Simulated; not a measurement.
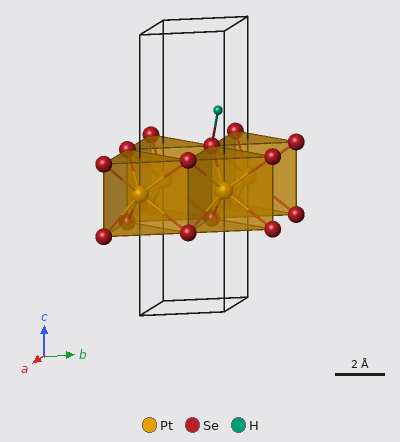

Figure 1. The input geometry (polyhedral view of the cell of the calculation, with the vacuum cut short, seen slightly off an axis; polyhedra are completed across the faces of the cell). An atom can appear more than once, as a periodic image.

# Run report: PtHSe₂, geometry relaxation (part 1 of 3)

PtHSe₂ (slab, 4 atoms in the cell), computed with DFT PBE+D3(BJ), scalar-relativistic, plane waves, PAW, PAW set soft_1, spin-polarised.

The input holds or restrains some coordinates. Forces given for the steps count only the free coordinates.

### Input file
```yaml
crystal:
  lattice:
    - [3.5659183671, 0.0, 0.0]
    - [-1.7829591835, 3.0881758937, 0.0]
    - [0.0, 0.0, 18.5146310503]
  atoms:
    - { symbol: Pt, position: [0.0, 0.0, 0.2974574816] }
    - { symbol: Se, position: [0.3333333333, 0.6666666667, 0.3788696103] }
    - { symbol: Se, position: [0.3333333333, 0.6666666667, 0.216045353] }
    - { symbol: H, position: [0.6666666667, 0.8333333333, 0.4681445189], spin: 1.0 }
basis:
  ecutwfc: 420
kpoints:
  mp_grid: { grid: [9, 9, 1] }
hamiltonian:
  xc: pbe
  pseudopotentials: { kind: paw, paw: { folder: soft_1 } }
  dispersion: d3bj
scf:
  occupations: { method: gaussian, width: 0.1 }
output:
  forces: true
  eigenvalues: true
  populations: true
magnetization:
  spin_polarized: true
relax:
  adjacent_minimum: "off"
  f_tol: 0.025
  max_steps: 30
  constraints: [{ sites: [0, 2] }, { sites: [3], fix: xy }]
efield:
  axis: 3
  dipole_correction: true
  ramp_width: 0.04
```

Launch command:
```bash
dft run input.yaml --threads 1 --pin off --max-ram 3072MiB --backend cpu --events-out ev --progress --plain --runs-dir out
```

### Log
```
Engine: dft, aarch64-unknown-linux-gnu
Pseudopotentials: kind: paw
Pseudopotential: Pt, paw, valence charge 18, recommended cutoff 420 eV (normal), [file]
Pseudopotential: Se, paw, valence charge 16, recommended cutoff 420 eV (normal), [file]
Pseudopotential: H, paw, valence charge 1, recommended cutoff 420 eV (normal), [file]
Functional definition: PBE
  parameter kappa = 0.804
  parameter beta = 0.06672455060314922
  exchange = pbe_x(kappa = kappa, mu = beta*pi^2/3)
  correlation = pbe_c(beta = beta)
Crystal: 4 atoms, lattice volume = 203.887 Å³
Basis set: ecut = 420 eV, 3943 PW (Γ), exchange–correlation on 48×48×250 points (8 copies of the dense FFT grid, shifted against one another)
Bands: 32, of which v1, the nominal top of the filled ones, is band 26 counted from 1 (25 counted from 0)
Symmetry: 2 space group operations
k-points: 25 of 81 (time reversal used)
Non-local potential: Pt, projectors of the file, l = 0: 3, l = 1: 2, l = 2: 2, l = 3: 1
Non-local potential: Se, projectors of the file, l = 0: 2, l = 1: 2, l = 2: 3, l = 3: 1
Non-local potential: H, projectors of the file, l = 0: 2, l = 1: 1
PAW form: soft (Blöchl's): semilocal exchange-correlation on the pseudo side does not see the compensation charge
PAW one-centre angular grid: Pt, 590 points (default); XC on 64 Gauss nodes
PAW one-centre angular grid: Se, 590 points (default); XC on 64 Gauss nodes
PAW one-centre angular grid: H, 110 points (default); XC on 64 Gauss nodes
Initial density: superposition of atomic densities (neutral atoms: chi_scale 0, normalization atom)
Starting moments: Σ|m| = 1 μB on 1 of 4 sites
Initial wavefunctions: pseudopotential atomic-orbital guess
Functional: x = pbe(κ = 0.804, μ = 0.2195149727645171), c = pbe(β = 0.06672455060314922)
SCF iter   1: F=—  HF=-23478.221579 eV  |F-HF|=—  |Δ(HF+E_count)|=         —  Δρ=1.95e-2 (↑1.70e-2 ↓1.95e-2)  dr2=2.87e0  dr2_m=5.09e-2  M=0.583 μB ∫|m|=0.795 μB  β_m=0.30  ethr=3.10e-3  p=-0.000 e·Å  D=-2.49e-5 V/Å  ΔV_dip=0.00 eV  dr2_dipole=4.08e-5  V_vac-E_F(+/−)=4.68/4.68 eV  ⟨swp⟩=7.2  Hψ=7313  notcnv=0
efield: sawtooth ramp at fractional position 0.8221 (placed from the atoms, in the widest stretch of the axis that holds none; the zero of the levels goes with the place), width 0.0400; the density the first Hamiltonian is built on has a dipole p = -0.000 e·Å; the dipole correction subtracts the counter field D = -2.49e-5 V/Å, which shifts the + side's vacuum level by +0.00 eV against the − side's; the planar-averaged density in the ramp window peaks in size at 2.4e-5 e/Å³
preconditioner: auto → LDOS  [metal: Δε(μ)=0.016 eV  Ē_g=9.395 eV  σ=0.100 eV  W_gap=0.09  n_scr=42 (ndim 8)  ℏωp=12.5 eV  f_vac=0.619  D(μ)=2.48/eV (n_scr^D=8)]
spin=Collinear: LDOS preconditioning applied to the charge; magnetization (m = ρ↑ − ρ↓) channel mixes plain (no charge-response kernel on spin).
SCF iter   2: F=—  HF=-23478.110097 eV  |F-HF|=—  |Δ(HF+E_count)|=   1.11e-1  Δρ=1.41e-2 (↑1.12e-2 ↓1.41e-2)  dr2=1.58e0  dr2_m=4.36e-2  M=0.511 μB ∫|m|=0.721 μB  β_m=0.30  ethr=3.10e-3  p=0.004 e·Å  D=3.43e-3 V/Å  ΔV_dip=-0.06 eV  dr2_dipole=4.65e-3  V_vac-E_F(+/−)=4.67/4.73 eV  ⟨swp⟩=2.0  Hψ=2232  notcnv=0  defer=73  κ⁻¹=1.0e0(r=1)
SCF iter   3: F=—  HF=-23478.018062 eV  |F-HF|=—  |Δ(HF+E_count)|=   9.20e-2  Δρ=7.38e-3 (↑4.51e-3 ↓7.38e-3)  dr2=2.87e-1  dr2_m=4.01e-2  M=0.451 μB ∫|m|=0.655 μB  β_m=0.30  ethr=3.10e-3  p=0.004 e·Å  D=3.76e-3 V/Å  ΔV_dip=-0.07 eV  dr2_dipole=2.08e-3  V_vac-E_F(+/−)=4.75/4.82 eV  ⟨swp⟩=2.0  Hψ=1976  notcnv=0  defer=73  κ⁻¹=4.7e-2(r=2)
SCF iter   4: F=—  HF=-23478.043538 eV  |F-HF|=—  |Δ(HF+E_count)|=   2.55e-2  Δρ=5.21e-3 (↑3.74e-3 ↓5.21e-3)  dr2=6.29e-2  dr2_m=3.04e-2  M=0.433 μB ∫|m|=0.622 μB  β_m=0.30  ethr=5.63e-4  p=0.003 e·Å  D=2.33e-3 V/Å  ΔV_dip=-0.04 eV  dr2_dipole=9.48e-4  V_vac-E_F(+/−)=4.87/4.91 eV  ⟨swp⟩=2.0  Hψ=2242  notcnv=0  defer=77  κ⁻¹=1.0e-2(r=3)
SCF iter   5: F=—  HF=-23478.070214 eV  |F-HF|=—  |Δ(HF+E_count)|=   2.67e-2  Δρ=3.81e-3 (↑3.57e-3 ↓3.81e-3)  dr2=8.75e-3  dr2_m=2.25e-2  M=0.426 μB ∫|m|=0.600 μB  β_m=0.30  ethr=1.23e-4  p=0.000 e·Å  D=4.10e-4 V/Å  ΔV_dip=-0.01 eV  dr2_dipole=1.94e-4  V_vac-E_F(+/−)=4.98/4.98 eV  ⟨swp⟩=2.0  Hψ=2008  notcnv=0  defer=77  κ⁻¹=9.0e-4(r=4)
SCF iter   6: F=—  HF=-23478.092371 eV  |F-HF|=—  |Δ(HF+E_count)|=   2.22e-2  Δρ=3.06e-3 (↑3.06e-3 ↓3.04e-3)  dr2=1.30e-3  dr2_m=1.71e-2  M=0.407 μB ∫|m|=0.570 μB  β_m=0.30  ethr=1.72e-5  p=-0.002 e·Å  D=-1.50e-3 V/Å  ΔV_dip=0.03 eV  dr2_dipole=2.35e-5  V_vac-E_F(+/−)=5.05/5.02 eV  ⟨swp⟩=2.0  Hψ=2332  notcnv=0  defer=77  κ⁻¹=4.6e-5(r=5)
SCF iter   7: F=—  HF=-23478.108786 eV  |F-HF|=—  |Δ(HF+E_count)|=   1.64e-2  Δρ=2.84e-3 (↑2.56e-3 ↓2.84e-3)  dr2=1.59e-3  dr2_m=1.35e-2  M=0.378 μB ∫|m|=0.533 μB  β_m=0.30  ethr=2.54e-6  p=-0.003 e·Å  D=-2.24e-3 V/Å  ΔV_dip=0.04 eV  dr2_dipole=2.42e-4  V_vac-E_F(+/−)=5.08/5.04 eV  ⟨swp⟩=2.0  Hψ=2072  notcnv=0  defer=77  κ⁻¹=2.0e-5(r=6)
SCF iter   8: F=—  HF=-23478.121766 eV  |F-HF|=—  |Δ(HF+E_count)|=   1.30e-2  Δρ=2.59e-3 (↑2.28e-3 ↓2.59e-3)  dr2=1.40e-3  dr2_m=1.10e-2  M=0.346 μB ∫|m|=0.493 μB  β_m=0.30  ethr=2.54e-6  p=-0.004 e·Å  D=-3.59e-3 V/Å  ΔV_dip=0.07 eV  dr2_dipole=1.72e-4  V_vac-E_F(+/−)=5.11/5.05 eV  ⟨swp⟩=2.0  Hψ=2025  notcnv=0  defer=77  κ⁻¹=6.1e-6(r=7)
SCF iter   9: F=—  HF=-23478.132296 eV  |F-HF|=—  |Δ(HF+E_count)|=   1.05e-2  Δρ=2.39e-3 (↑2.39e-3 ↓2.09e-3)  dr2=1.00e-3  dr2_m=9.37e-3  M=0.313 μB ∫|m|=0.451 μB  β_m=0.30  ethr=2.54e-6  p=-0.008 e·Å  D=-6.66e-3 V/Å  ΔV_dip=0.12 eV  dr2_dipole=2.81e-4  V_vac-E_F(+/−)=5.18/5.06 eV  ⟨swp⟩=2.0  Hψ=2124  notcnv=0  defer=77  κ⁻¹=2.2e-6(r=8)
SCF iter  10: F=—  HF=-23478.140943 eV  |F-HF|=—  |Δ(HF+E_count)|=   8.65e-3  Δρ=2.19e-3 (↑1.95e-3 ↓2.19e-3)  dr2=9.52e-4  dr2_m=7.91e-3  M=0.281 μB ∫|m|=0.411 μB  β_m=0.30  ethr=1.97e-6  p=-0.006 e·Å  D=-4.99e-3 V/Å  ΔV_dip=0.09 eV  dr2_dipole=6.01e-5  V_vac-E_F(+/−)=5.15/5.06 eV  ⟨swp⟩=2.0  Hψ=2048  notcnv=0  defer=77  κ⁻¹=2.7e-6(r=8)
SCF iter  11: F=—  HF=-23478.148643 eV  |F-HF|=—  |Δ(HF+E_count)|=   7.70e-3  Δρ=2.17e-3 (↑1.68e-3 ↓2.17e-3)  dr2=3.23e-3  dr2_m=6.65e-3  M=0.252 μB ∫|m|=0.373 μB  β_m=0.30  ethr=1.87e-6  p=-0.005 e·Å  D=-4.38e-3 V/Å  ΔV_dip=0.08 eV  dr2_dipole=3.11e-4  V_vac-E_F(+/−)=5.14/5.06 eV  ⟨swp⟩=2.0  Hψ=2005  notcnv=0  defer=77  κ⁻¹=2.0e-5(r=8)
SCF iter  12: F=—  HF=-23478.154373 eV  |F-HF|=—  |Δ(HF+E_count)|=   5.73e-3  Δρ=1.81e-3 (↑1.67e-3 ↓1.81e-3)  dr2=4.62e-4  dr2_m=5.58e-3  M=0.225 μB ∫|m|=0.337 μB  β_m=0.98  ethr=1.87e-6  p=-0.007 e·Å  D=-5.94e-3 V/Å  ΔV_dip=0.11 eV  dr2_dipole=4.13e-6  V_vac-E_F(+/−)=5.17/5.06 eV  ⟨swp⟩=2.0  Hψ=2004  notcnv=0  defer=77
Mixer restart at iter 12: flushing history
spin-set hold released at iteration 12 (site moments contracting): the magnetisation degrees of freedom join the quasi-Newton model from the next iteration; the mixer history was flushed
SCF iter  13: F=—  HF=-23478.167976 eV  |F-HF|=—  |Δ(HF+E_count)|=   1.36e-2  Δρ=1.34e-3 (↑1.08e-3 ↓1.34e-3)  dr2=1.10e-3  dr2_m=2.59e-3  M=0.156 μB ∫|m|=0.239 μB  β_m=0.63  ethr=9.07e-7  p=-0.007 e·Å  D=-6.00e-3 V/Å  ΔV_dip=0.11 eV  dr2_dipole=5.14e-5  V_vac-E_F(+/−)=5.18/5.07 eV  ⟨swp⟩=3.0  Hψ=2562  notcnv=0  defer=77
density mixer auto → msr1: a metal under ldos (density of states about μ 1.13 of a free-electron gas's, 42 screened modes)
SCF iter  14: F=—  HF=-23478.178560 eV  |F-HF|=—  |Δ(HF+E_count)|=   1.06e-2  Δρ=5.14e-4 (↑4.41e-4 ↓5.14e-4)  dr2=3.53e-4  dr2_m=3.93e-4  M=0.063 μB ∫|m|=0.099 μB  β_m=0.81  ethr=9.07e-7  p=-0.008 e·Å  D=-6.75e-3 V/Å  ΔV_dip=0.12 eV  dr2_dipole=3.10e-5  V_vac-E_F(+/−)=5.20/5.07 eV  ⟨swp⟩=3.0  Hψ=3473  notcnv=0  defer=76
SCF iter  15: F=—  HF=-23478.180352 eV  |F-HF|=—  |Δ(HF+E_count)|=   1.79e-3  Δρ=1.80e-4 (↑1.57e-4 ↓1.80e-4)  dr2=5.83e-5  dr2_m=4.27e-5  M=0.019 μB ∫|m|=0.029 μB  β_m=0.83  ethr=6.93e-7  p=-0.008 e·Å  D=-7.18e-3 V/Å  ΔV_dip=0.13 eV  dr2_dipole=6.98e-7  V_vac-E_F(+/−)=5.21/5.07 eV  ⟨swp⟩=3.0  Hψ=2931  notcnv=0  defer=73
SCF iter  16: F=—  HF=-23478.180450 eV  |F-HF|=—  |Δ(HF+E_count)|=   9.80e-5  Δρ=6.97e-5 (↑6.97e-5 ↓5.44e-5)  dr2=5.62e-6  dr2_m=6.28e-6  M=0.006 μB ∫|m|=0.009 μB  β_m=0.89  ethr=3.06e-8  p=-0.008 e·Å  D=-7.17e-3 V/Å  ΔV_dip=0.13 eV  dr2_dipole=1.90e-7  V_vac-E_F(+/−)=5.21/5.07 eV  ⟨swp⟩=11.5  Hψ=9469  notcnv=0
SCF iter  17: F=—  HF=-23478.180460 eV  |F-HF|=—  |Δ(HF+E_count)|=   1.02e-5  Δρ=2.63e-5 (↑2.63e-5 ↓2.57e-5)  dr2=1.69e-6  dr2_m=1.02e-6  M=0.002 μB ∫|m|=0.003 μB  β_m=0.91  ethr=1.10e-8  p=-0.008 e·Å  D=-7.10e-3 V/Å  ΔV_dip=0.13 eV  dr2_dipole=4.60e-8  V_vac-E_F(+/−)=5.21/5.08 eV  ⟨swp⟩=7.0  Hψ=6782  notcnv=0
SCF iter  18: F=—  HF=-23478.180462 eV  |F-HF|=—  |Δ(HF+E_count)|=   1.73e-6  Δρ=9.19e-6 (↑9.19e-6 ↓8.29e-6)  dr2=2.91e-7  dr2_m=8.33e-8  M=0.000 μB ∫|m|=0.001 μB  β_m=0.88  ethr=3.31e-9  p=-0.008 e·Å  D=-7.07e-3 V/Å  ΔV_dip=0.13 eV  dr2_dipole=4.63e-10  V_vac-E_F(+/−)=5.21/5.08 eV  ⟨swp⟩=7.4  Hψ=6027  notcnv=0
SCF iter  19: F=—  HF=-23478.180462 eV  |F-HF|=—  |Δ(HF+E_count)|=   1.43e-7  Δρ=2.70e-6 (↑2.70e-6 ↓2.59e-6)  dr2=1.85e-8  dr2_m=8.90e-9  M=0.000 μB ∫|m|=0.000 μB  β_m=0.88  ethr=5.71e-10  p=-0.008 e·Å  D=-7.07e-3 V/Å  ΔV_dip=0.13 eV  dr2_dipole=2.87e-10  V_vac-E_F(+/−)=5.21/5.08 eV  ⟨swp⟩=5.2  Hψ=4907  notcnv=0
SCF iter  20: F=-23478.180462 eV  HF=-23478.180462 eV  |F-HF|=1.95e-9  |Δ(HF+E_count)|=   2.18e-8  Δρ=9.70e-7 (↑9.70e-7 ↓8.19e-7)  dr2=1.47e-9  dr2_m=1.24e-9  M=0.000 μB ∫|m|=0.000 μB  ethr=3.64e-11  p=-0.008 e·Å  D=-7.07e-3 V/Å  ΔV_dip=0.13 eV  dr2_dipole=8.24e-12  V_vac-E_F(+/−)=5.21/5.08 eV  ⟨swp⟩=3.7  Hψ=3829  notcnv=0
WARN: the starting moments were not kept: the SCF closed with an absolute magnetisation of 8.4e-5 μB, where they sum to 1 μB in size (1 site). That is at most 0.1 of that sum. Measured as dr2_m measures the in/out step, that magnetisation stands 7.8e-10 eV from none, at or under the dr2_threshold of 1.6e-5 eV: it is no larger than a step whose dr2_m would equal this threshold. The system may hold no moment; this SCF shows only that its start led to no more than that. To try another start: raise the starting moments (crystal.atoms[].spin, magnetization.per_species, magnetization.initial_magnetization, or on a non-collinear deck that types none of these the spinor_matrix: blocks that start its atoms; where the total moment is fixed, keep their sum and leave initial_magnetization as it is; typed ones take the place of any that the run laid by itself, positive ones on a crystal's lanthanoids without a Hubbard term where scf.initial_density.shell_occupations: [] is typed) or, if the notice of its spin-set hold's release reads "site moments contracting" or "site moments show no strong build", lengthen the hold (scf.mixing.spin_hold: { on: { confirm: 4 } }). Each may lead to a state that holds a moment. A second SCF, from the converged charge density, with the starting moments and any scf.initial_density.shell_occupations laid on it anew, would have followed, and was not run: the deck does not ask for one (magnetization.retry_lost_moments is false, the default). To let it run, set magnetization.retry_lost_moments: true and run the deck again, where that key's refused combinations let it; where memory then withholds it, that run's warning says so.
SCF 1 converged in 20 iterations: F = -23478.180462 eV  dr2 = 1.47e-9
  greatest PAW one-centre occupation: 1.000 electrons in one spin orbital (limit 2), on the Pt atom at site 0 (counted from 0), in its partial waves of l = 0
```

Time and hardware: a run of the PBE+D3(BJ) relaxation behind this (4 atoms in its input) needed 4.9 min of wall time on one thread of Arm Neoverse V2, with a peak memory of 0.56 GiB. The host was shared, so the time is rough. The program was a development build.
